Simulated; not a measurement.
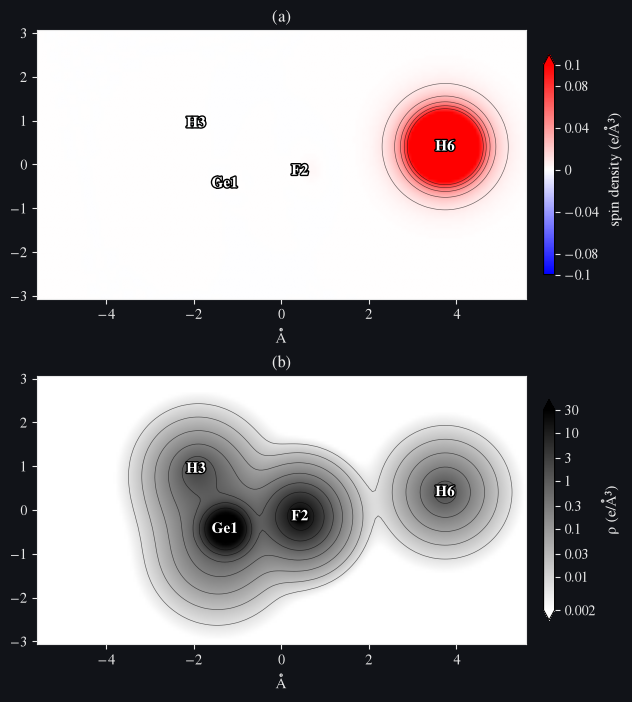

*FGeH3···H (doublet). (a) spin density (α minus β); (b) total electron density on the plane of atoms F2, Ge1 and H3.*

Theory: UHF/def2-SVP.

Input

```
crystal:
  periodic: [false, false, false]
  atoms:
    - { symbol: Ge, position_ang: [0.000334, 0.0, -0.120259] }
    - { symbol: F, position_ang: [0.000177, 0.0, 1.588094] }
    - { symbol: H, position_ang: [1.464738, 0.0, -0.552629] }
    - { symbol: H, position_ang: [-0.731771, 1.268236, -0.552747] }
    - { symbol: H, position_ang: [-0.731771, -1.268236, -0.552747] }
    - { symbol: H, position_ang: [-0.000107, 0.0, 3.721689] }
magnetization:
  spin_polarized: true
  initial_magnetization: 1
basis:
  gaussian: { orbitals: def2-SVP }
hamiltonian:
  xc: hf
relax:
  f_tol: 0.03
  max_steps: 50
output:
  orbitals: {}
```

Command:

```sh
dft run input.yaml --threads 1 --pin off --max-ram 2048MiB --backend cpu --events-out ev --progress --plain --runs-dir out
```

The fields are those of the relaxed geometry.

Q: What do the fields say about this system?

A:
- Atoms in the plane: Ge, F and H.
- Ge–F (1.73 Å): ρ at the midpoint is about 0.91 e/Å³.
- Ge–H (1.53 Å): the density is about 1.1 e/Å³ at the midpoint.
- The unpaired spin (1 electron) lies mostly on H6 (about 1.0), in electrons by Hirshfeld's partition.

Cost: the run behind this (6 atoms in its input) took 11 s of wall time on one thread of Arm Neoverse V1, with a peak memory of 0.13 GiB. The host was shared, so the time is rough. The program was a development build.
